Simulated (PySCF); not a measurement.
**C7H13NSi (SMILES C=C(C)/C=N\[SiH2]C(=C)C): density, localisation and related maps**

Input file:

```
{"job": {"kind": "nmr", "xc": "PBE0", "basis": "pcSseg-1"}, "charge": 0, "multiplicity": 1}
C     -1.477736     1.186613    -0.848686
C     -2.171684     0.456074     0.018375
C     -3.664494     0.531920     0.140469
C     -1.514481    -0.445423     0.973666
N     -0.448113    -1.092612     0.847544
Si     0.767741    -1.361119    -0.325726
C      2.209696    -0.215000     0.106492
C      2.081312     0.855363     0.876640
C      3.531784    -0.588634    -0.488335
H     -1.959653     1.868809    -1.529378
H     -0.402801     1.147378    -0.884219
H     -4.103211    -0.456500     0.007891
H     -3.942685     0.888817     1.131906
H     -4.082233     1.205136    -0.603565
H     -2.057469    -0.569034     1.916974
H      1.121004    -2.762979    -0.085740
H      0.452926    -1.174398    -1.754603
H      2.915953     1.502430     1.108486
H      1.137742     1.129264     1.319856
H      3.844973    -1.561137    -0.110590
H      4.299507     0.145041    -0.246811
H      3.451513    -0.670625    -1.571495
```

Launched as:

```sh
OMP_NUM_THREADS=1 python probes_run.py task.json out
```

Geometry: GFN2-xTB.

Level of theory: PBE0/pcSseg-1, SCF density, gas phase, non-relativistic in PySCF.

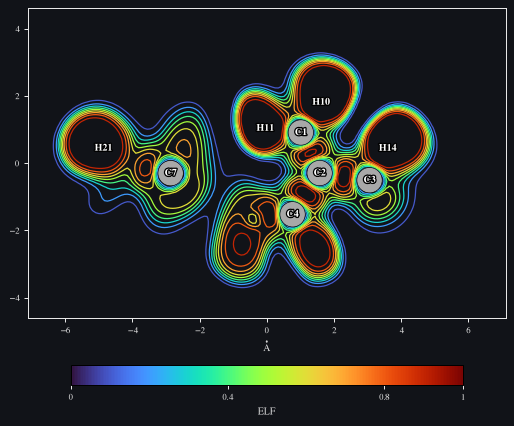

Figure 1. ELF on the plane of atoms C2, C1 and H10. Grey discs cover the atomic cores.

**Interpret the plot.**

- The section cuts through C and H sites.
- C–C (1.33 Å): the ELF peaks at about 0.90 between the atoms (a short, multiple covalent bond).
- C–H (1.08 Å): the ELF climbs to about 1 towards the hydrogen, as it does in any bond to H; an ordinary covalent bond to hydrogen.
- C–C (1.47 Å): the ELF peaks at about 0.95 between the atoms; a covalent bond.
- The ELF also peaks beside N5, away from the bonds: lone-pair regions.

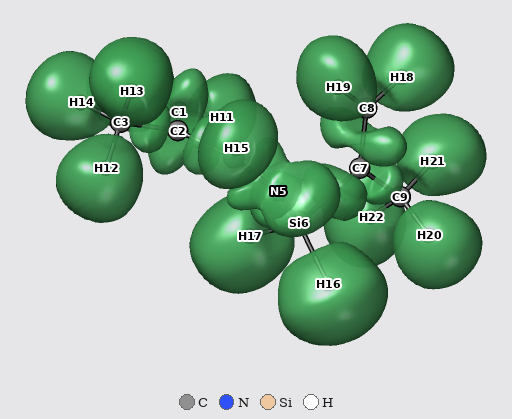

Figure 2. Isosurface of the ELF at 0.75 (green), seen at an oblique angle. Core shells and regions of very low density are left out.

**Identify the bonds, lone pairs and shells in this picture.**

The ELF exceeds this value in five regions between bonded C–C atoms (shared pairs), one region between bonded C–Si atoms (shared pairs), 13 regions around hydrogen nuclei and one region on N in which the atom's valence shell and bonds are merged.


C–N (1.25 Å): the ELF peaks at about 0.90 between the atoms (a short, multiple covalent bond). C–C (1.32 Å): the ELF peaks at about 0.90 between the atoms (a short, multiple covalent bond).

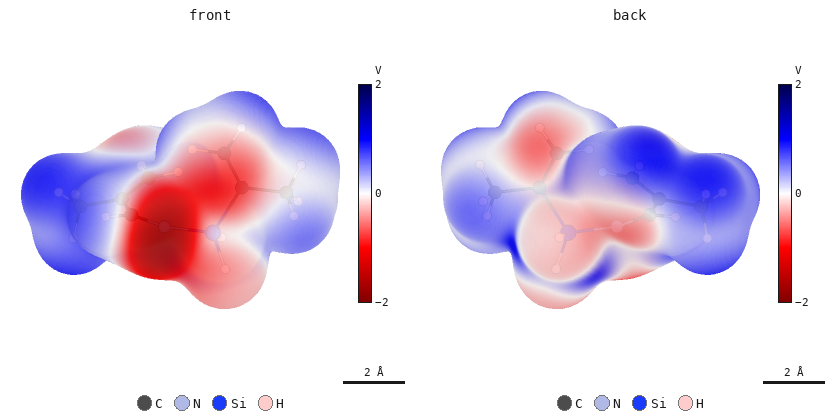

Figure 3. The electrostatic potential painted on the density surface at 0.002 e/bohr³, seen from the front and from behind; the colour scale runs from red (negative) to blue (positive).

**Where is the surface potential most negative and most positive?**

The most negative region (about −1.7 V) lies over N5, the most positive (about +1.0 V) over Si6 and H10. N5 is a likely acceptor of a hydrogen bond.

Time and hardware: the PBE0/pcSseg-1 NMR shielding run behind this (22 atoms in its input) took 56 s on one thread of Arm Neoverse V2, with a peak memory of 1.1 GiB. The host was shared with other jobs.
